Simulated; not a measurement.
# AcSi2: geometry relaxation (part 3 of 3)

Continued. System: AcSi2 (slab, 12 atoms in the cell). Method: DFT PBE, scalar-relativistic, plane waves, PAW, no spin polarisation; cutoff 600 eV, 9×6×1 k-mesh, Gaussian smearing of 0.1 eV. It belongs to a series of runs on one base structure; here: (1 0 1) slab, atoms relaxed.

Geometry of the input (Å; fractional positions):
```
4.2186  0.0000  0.0000
-2.1093  5.8829  0.0000
0.0000  0.0000  24.5450
Si 0.4107  0.8214  0.3056
Ac 0.6928  0.3857  0.3250
Si 0.9750  0.9499  0.3444
Si 0.1035  0.2071  0.4222
Ac 0.3857  0.7713  0.4417
Si 0.6678  0.3356  0.4611
Si 0.7964  0.5927  0.5389
Ac 0.0785  0.1570  0.5583
Si 0.3606  0.7213  0.5778
Si 0.4892  0.9784  0.6556
Ac 0.7713  0.5427  0.6750
Si 0.0535  0.1069  0.6944
```

Output, continued
```
--- Forces (eV/Å), atoms counted from 1 ---
  atom   1  Si     0.00230277    -0.00457503    -0.00114160
  atom   2  Ac     0.00063720     0.00298757     0.00151352
  atom   3  Si    -0.00100131    -0.00007122     0.00177186
  atom   4  Si     0.00704213     0.01312912     0.00996406
  atom   5  Ac    -0.00734693     0.00094611    -0.00155095
  atom   6  Si    -0.00577925    -0.01268402    -0.00707018
  atom   7  Si     0.00580824     0.01268791     0.00707437
  atom   8  Ac     0.00734153    -0.00094961     0.00155038
  atom   9  Si    -0.00707521    -0.01313077    -0.00996664
  atom  10  Si     0.00101171     0.00007409    -0.00177003
  atom  11  Ac    -0.00064213    -0.00298854    -0.00151546
  atom  12  Si    -0.00229837     0.00457470     0.00114179
  max |Σ_I F_I| component: 1.13e-6 eV/Å
--- Band table (eV; the first three rows and the last of 28) ---
  k-point 0: bands = ["-70.8277", "-70.8277", "-70.8229", "-70.8229", "-70.8150", "-70.8150", "-70.7906", "-70.7906", "-70.7894", "-70.7894", "-70.3774", "-70.3774", "-70.3771", "-70.3771", "-70.3694", "-70.3694", "-70.3647", "-70.3647", "-70.3602", "-70.3601", "-31.5893", "-31.5893", "-31.1884", "-31.1654", "-11.6200", "-11.6114", "-11.5450", "-11.4995", "-11.2737", "-11.1996", "-11.1787", "-11.1269", "-11.1264", "-10.8384", "-10.8256", "-10.7551", "-7.0102", "-6.3576", "-5.7526", "-5.5484", "-2.7475", "-1.7910", "-0.5302", "-0.0175", "0.4386", "0.6842", "0.7932", "0.9280", "0.9437", "1.0411", "1.1461", "1.5965", "1.9663", "2.2361", "2.5594", "2.7731", "2.9945", "3.6247", "3.7238", "4.1957", "4.2176", "4.9652", "5.0655", "5.2892", "5.4367", "5.7152", "5.9931", "6.2078", "6.2290", "6.5687"]
  k-point 1: bands = ["-70.8277", "-70.8277", "-70.8229", "-70.8229", "-70.8150", "-70.8150", "-70.7906", "-70.7906", "-70.7894", "-70.7894", "-70.3774", "-70.3774", "-70.3771", "-70.3771", "-70.3694", "-70.3694", "-70.3647", "-70.3647", "-70.3602", "-70.3601", "-31.5892", "-31.5892", "-31.1877", "-31.1660", "-11.6692", "-11.6282", "-11.5775", "-11.5302", "-11.3081", "-11.1833", "-11.1349", "-11.1298", "-11.1283", "-10.8429", "-10.8160", "-10.7495", "-6.8278", "-6.2180", "-5.6802", "-5.4284", "-2.9428", "-1.8758", "-0.5589", "0.0467", "0.0779", "0.5129", "0.5795", "0.9918", "1.1054", "1.1624", "1.2552", "1.6770", "2.0672", "2.2381", "2.6617", "2.8761", "3.2183", "3.2560", "3.6841", "3.8277", "4.1502", "4.6838", "4.8942", "5.2071", "5.4959", "5.6816", "5.9101", "5.9749", "6.1323", "6.3139"]
  k-point 2: bands = ["-70.8277", "-70.8277", "-70.8229", "-70.8229", "-70.8150", "-70.8150", "-70.7906", "-70.7906", "-70.7894", "-70.7894", "-70.3774", "-70.3774", "-70.3771", "-70.3771", "-70.3694", "-70.3694", "-70.3647", "-70.3647", "-70.3602", "-70.3601", "-31.5890", "-31.5890", "-31.1863", "-31.1674", "-11.7519", "-11.6882", "-11.6319", "-11.5662", "-11.3365", "-11.1912", "-11.1355", "-11.1322", "-11.0653", "-10.8501", "-10.7972", "-10.7399", "-6.3834", "-5.9232", "-5.5780", "-5.1571", "-3.2844", "-2.1087", "-0.9090", "-0.5260", "0.3205", "0.3853", "0.6557", "1.0771", "1.1219", "1.2397", "1.2559", "1.6229", "2.0677", "2.3328", "2.6848", "3.0587", "3.3661", "3.3830", "3.5197", "3.9660", "4.1130", "4.4728", "4.6177", "4.8792", "5.1562", "5.3957", "5.5954", "5.6309", "5.7645", "5.9248"]
  k-point 27: bands = ["-70.8276", "-70.8276", "-70.8229", "-70.8229", "-70.8150", "-70.8150", "-70.7906", "-70.7906", "-70.7894", "-70.7894", "-70.3774", "-70.3774", "-70.3770", "-70.3770", "-70.3694", "-70.3694", "-70.3647", "-70.3647", "-70.3601", "-70.3601", "-31.5737", "-31.5737", "-31.1644", "-31.1583", "-11.6839", "-11.6644", "-11.5796", "-11.5397", "-11.4738", "-11.4714", "-11.2875", "-11.2473", "-11.1822", "-11.0452", "-10.9469", "-10.9096", "-5.3825", "-5.2662", "-5.1376", "-4.1294", "-3.9808", "-3.7498", "-3.4329", "-3.0777", "-0.1914", "-0.0107", "0.2217", "1.1927", "1.3478", "1.5991", "1.7067", "1.8841", "1.9934", "2.1242", "2.5652", "2.7835", "3.0118", "3.3808", "3.7155", "4.3575", "4.6245", "5.5871", "5.7495", "5.8877", "6.0791", "6.2991", "6.4189", "6.6275", "6.8637", "7.0651"]
--- Relaxed structure (8 steps of the walk, 8 accepted, 0 SCFs on fresh bases) ---
  F+E_penalty+E_count = -69229.26926339 eV   max|allowed force component| = 1.313e-2 eV/Å
  atoms:
    - { symbol: Si, position: [0.41199923639005137, 0.8120421451709628, 0.30867651093317683] }
    - { symbol: Ac, position: [0.7025559380921426, 0.39500480906402385, 0.3289724983614724] }
    - { symbol: Si, position: [0.9970022877127374, 0.982468946049499, 0.33601554034792214] }
    - { symbol: Si, position: [0.10069919200997088, 0.19376788841578138, 0.4232795078980678] }
    - { symbol: Ac, position: [0.39115652686033836, 0.7761952936322234, 0.4428719251242044] }
    - { symbol: Si, position: [0.6776818816422896, 0.3483843689679041, 0.457394596290229] }
    - { symbol: Si, position: [0.7864829187844633, 0.5799454818389134, 0.542605371770629] }
    - { symbol: Ac, position: [0.0730089509906514, 0.15213472504205028, 0.5571280749410108] }
    - { symbol: Si, position: [0.3634667769912931, 0.7345620303164281, 0.576720488162923] }
    - { symbol: Si, position: [0.467161902596805, 0.9458608653403263, 0.6639844837439005] }
    - { symbol: Ac, position: [0.7616090288739201, 0.5333250902923863, 0.671027509142175] }
    - { symbol: Si, position: [0.05216508055533658, 0.11628779886950143, 0.6913234932842885] }
```

Trajectory as extended XYZ (Å, eV, eV/Å), 8 frames, from step=1 to step=8
```
12
Lattice="4.2186 0.0000 0.0000 -2.1093 5.8829 0.0000 0.0000 0.0000 24.5450" Properties=species:S:1:pos:R:3:forces:R:3 step=1 energy=-69229.10020
Si    0.0000    4.8321    7.5000    0.0084  -0.0111  -0.0144
Ac    2.1093    2.2688    7.9772   -0.0031  -0.1681   0.5583
Si    2.1093    5.5884    8.4545    0.0016   0.2508  -0.1597
Si    0.0000    1.2181   10.3635    0.0002  -0.0233  -0.2178
Ac    0.0000    4.5376   10.8407    0.0049   0.0105   0.1443
Si    2.1093    1.9743   11.3180    0.0080  -0.1451  -0.4399
Si    2.1093    3.4869   13.2270   -0.0080   0.1451   0.4399
Ac    0.0000    0.9236   13.7042   -0.0049  -0.0105  -0.1443
Si    0.0000    4.2432   14.1815   -0.0002   0.0233   0.2178
Si    0.0000    5.7557   16.0905   -0.0016  -0.2508   0.1597
Ac    2.1093    3.1924   16.5677    0.0031   0.1681  -0.5584
Si    0.0000    0.6291   17.0450   -0.0084   0.0111   0.0144
12
Lattice="4.2186 0.0000 0.0000 -2.1093 5.8829 0.0000 0.0000 0.0000 24.5450" Properties=species:S:1:pos:R:3:forces:R:3 step=2 energy=-69229.17208
Si    0.0054    4.8478    7.4958    0.0037  -0.0760   0.1260
Ac    2.1120    2.2794    8.1713    0.0045   0.1075  -0.4806
Si    2.1143    5.6395    8.4145    0.0003   0.0860  -0.0151
Si    0.0030    1.2245   10.3435    0.0057  -0.1181   0.1896
Ac    0.0034    4.5587   10.8857   -0.0026   0.0291  -0.0732
Si    2.1122    1.9815   11.2910    0.0023  -0.0680  -0.0099
Si    2.1064    3.4797   13.2540   -0.0023   0.0680   0.0099
Ac   -0.0034    0.9025   13.6593    0.0026  -0.0291   0.0732
Si   -0.0030    4.2367   14.2015   -0.0057   0.1181  -0.1896
Si   -0.0051    5.7046   16.1305   -0.0004  -0.0860   0.0151
Ac    2.1065    3.1819   16.3737   -0.0045  -0.1075   0.4807
Si   -0.0054    0.6134   17.0492   -0.0037   0.0760  -0.1260
12
Lattice="4.2186 0.0000 0.0000 -2.1093 5.8829 0.0000 0.0000 0.0000 24.5450" Properties=species:S:1:pos:R:3:forces:R:3 step=3 energy=-69229.22383
Si    0.0090    4.8445    7.5082    0.0041  -0.0625   0.0551
Ac    2.1158    2.2899    8.0841    0.0010   0.0048   0.0056
Si    2.1176    5.6564    8.4018    0.0008   0.0845  -0.0757
Si    0.0054    1.2186   10.3434    0.0044  -0.0611   0.0634
Ac    0.0043    4.5567   10.8708    0.0012   0.0109  -0.0172
Si    2.1142    1.9811   11.2792    0.0032  -0.0176  -0.0986
Si    2.1043    3.4801   13.2658   -0.0033   0.0175   0.0986
Ac   -0.0043    0.9046   13.6742   -0.0012  -0.0109   0.0172
Si   -0.0054    4.2427   14.2016   -0.0044   0.0611  -0.0634
Si   -0.0084    5.6877   16.1432   -0.0008  -0.0845   0.0757
Ac    2.1028    3.1713   16.4609   -0.0010  -0.0048  -0.0056
Si   -0.0090    0.6167   17.0368   -0.0042   0.0625  -0.0551
12
Lattice="4.2186 0.0000 0.0000 -2.1093 5.8829 0.0000 0.0000 0.0000 24.5450" Properties=species:S:1:pos:R:3:forces:R:3 step=4 energy=-69229.24499
Si    0.0164    4.8454    7.5703   -0.0022  -0.1363  -0.0567
Ac    2.1213    2.3325    8.0698    0.0049   0.0030   0.0086
Si    2.1248    5.7513    8.3269   -0.0012   0.0298  -0.0519
Si    0.0095    1.1678   10.3705    0.0027  -0.0121   0.0489
Ac    0.0062    4.5544   10.8794    0.0055   0.0565  -0.0363
Si    2.1182    2.0088   11.2130    0.0023   0.1104   0.1947
Si    2.1004    3.4524   13.3320   -0.0022  -0.1104  -0.1947
Ac   -0.0062    0.9068   13.6656   -0.0055  -0.0565   0.0363
Si   -0.0095    4.2934   14.1745   -0.0027   0.0121  -0.0489
Si   -0.0155    5.5928   16.2181    0.0012  -0.0298   0.0519
Ac    2.0973    3.1288   16.4752   -0.0049  -0.0030  -0.0086
Si   -0.0164    0.6158   16.9747    0.0022   0.1363   0.0567
12
Lattice="4.2186 0.0000 0.0000 -2.1093 5.8829 0.0000 0.0000 0.0000 24.5450" Properties=species:S:1:pos:R:3:forces:R:3 step=5 energy=-69229.26357
Si    0.0208    4.7910    7.5678    0.0015  -0.0195  -0.0033
Ac    2.1264    2.3110    8.0719    0.0012   0.0050   0.0133
Si    2.1291    5.7550    8.2957    0.0005  -0.0170  -0.0669
Si    0.0138    1.1440   10.3867    0.0022   0.0090   0.0051
Ac    0.0093    4.5574   10.8658    0.0037  -0.0064   0.0328
Si    2.1219    2.0194   11.2235   -0.0011   0.0807   0.0865
Si    2.0966    3.4418   13.3215    0.0011  -0.0807  -0.0865
Ac   -0.0093    0.9038   13.6792   -0.0037   0.0064  -0.0328
Si   -0.0138    4.3172   14.1583   -0.0023  -0.0090  -0.0051
Si   -0.0198    5.5891   16.2493   -0.0005   0.0170   0.0669
Ac    2.0922    3.1502   16.4731   -0.0012  -0.0050  -0.0133
Si   -0.0208    0.6702   16.9772   -0.0015   0.0195   0.0033
12
Lattice="4.2186 0.0000 0.0000 -2.1093 5.8829 0.0000 0.0000 0.0000 24.5450" Properties=species:S:1:pos:R:3:forces:R:3 step=6 energy=-69229.26758
Si    0.0255    4.7823    7.5721    0.0011  -0.0239   0.0114
Ac    2.1304    2.3294    8.0740    0.0018  -0.0089   0.0038
Si    2.1342    5.7824    8.2382   -0.0037   0.0233   0.0445
Si    0.0170    1.1449   10.3905   -0.0104  -0.0353  -0.0360
Ac    0.0104    4.5581   10.8773    0.0032   0.0561  -0.0605
Si    2.1220    2.0419   11.2277    0.0097   0.0184   0.0121
Si    2.0966    3.4194   13.3173   -0.0098  -0.0184  -0.0121
Ac   -0.0104    0.9032   13.6677   -0.0032  -0.0561   0.0605
Si   -0.0170    4.3163   14.1545    0.0104   0.0353   0.0361
Si   -0.0249    5.5617   16.3068    0.0037  -0.0233  -0.0445
Ac    2.0881    3.1319   16.4710   -0.0018   0.0089  -0.0038
Si   -0.0255    0.6789   16.9729   -0.0012   0.0239  -0.0114
12
Lattice="4.2186 0.0000 0.0000 -2.1093 5.8829 0.0000 0.0000 0.0000 24.5450" Properties=species:S:1:pos:R:3:forces:R:3 step=7 energy=-69229.26926
Si    0.0252    4.7771    7.5765    0.0023  -0.0046  -0.0011
Ac    2.1306    2.3238    8.0746    0.0006   0.0031   0.0016
Si    2.1336    5.7797    8.2475   -0.0010  -0.0001   0.0017
Si    0.0161    1.1399   10.3894    0.0071   0.0132   0.0100
Ac    0.0129    4.5663   10.8703   -0.0074   0.0010  -0.0016
Si    2.1240    2.0495   11.2267   -0.0058  -0.0127  -0.0072
Si    2.0946    3.4117   13.3182    0.0059   0.0127   0.0072
Ac   -0.0129    0.8950   13.6747    0.0073  -0.0010   0.0016
Si   -0.0161    4.3213   14.1556   -0.0071  -0.0132  -0.0100
Si   -0.0243    5.5644   16.2975    0.0010   0.0001  -0.0018
Ac    2.0880    3.1375   16.4704   -0.0006  -0.0031  -0.0016
Si   -0.0252    0.6841   16.9685   -0.0023   0.0046   0.0011
12
Lattice="4.2186 0.0000 0.0000 -2.1093 5.8829 0.0000 0.0000 0.0000 24.5450" Properties=species:S:1:pos:R:3:forces:R:3 step=8 energy=-69229.26926
Si    0.0252    4.7771    7.5765    0.0023  -0.0046  -0.0011
Ac    2.1306    2.3238    8.0746    0.0006   0.0030   0.0015
Si    2.1336    5.7797    8.2475   -0.0010  -0.0001   0.0018
Si    0.0161    1.1399   10.3894    0.0070   0.0131   0.0100
Ac    0.0129    4.5663   10.8703   -0.0073   0.0009  -0.0016
Si    2.1240    2.0495   11.2267   -0.0058  -0.0127  -0.0071
Si    2.0946    3.4117   13.3182    0.0058   0.0127   0.0071
Ac   -0.0129    0.8950   13.6747    0.0073  -0.0009   0.0015
Si   -0.0161    4.3213   14.1556   -0.0071  -0.0131  -0.0100
Si   -0.0243    5.5644   16.2975    0.0010   0.0001  -0.0018
Ac    2.0880    3.1375   16.4704   -0.0006  -0.0030  -0.0015
Si   -0.0252    0.6841   16.9685   -0.0023   0.0046   0.0011
```

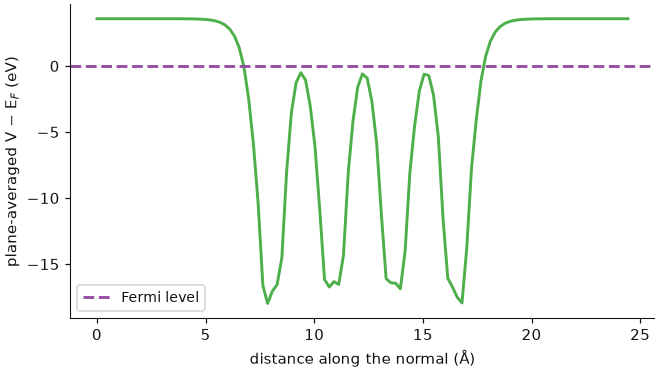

Figure 1. Plane average of the electrostatic potential energy of an electron across the cell, from the Fermi level. The vacuum level lies 3.57 eV above the Fermi level.

Results in brief

```json
{"quantity": "outcome", "value": "converged"}
{"quantity": "electrons treated", "value": "116"}
{"quantity": "free energy", "value": "−69229.2693 eV"}
{"quantity": "work function, top face", "value": "3.57 eV"}
{"quantity": "work function, bottom face", "value": "3.57 eV"}
{"quantity": "Fermi energy", "value": "3.815 eV"}
{"quantity": "gap on the k-point mesh", "value": "none (metallic)"}
{"quantity": "final volume", "value": "609.14 Å³"}
{"quantity": "work function (upper face)", "value": "3.57 eV"}
{"quantity": "largest force (length of the vector) at the end", "value": "0.018 eV/Å"}
{"quantity": "wall time", "value": "15 min (CPU time 30 min)"}
{"quantity": "peak memory", "value": "2.9 GiB"}
```

Warnings of the run: the k-point mesh lowers the symmetry that the run can use. Spin–orbit coupling is left out, which matters for Ac.

Hardware: 2 threads of Arm Neoverse V2. The host was shared with other jobs. The program was a development build.
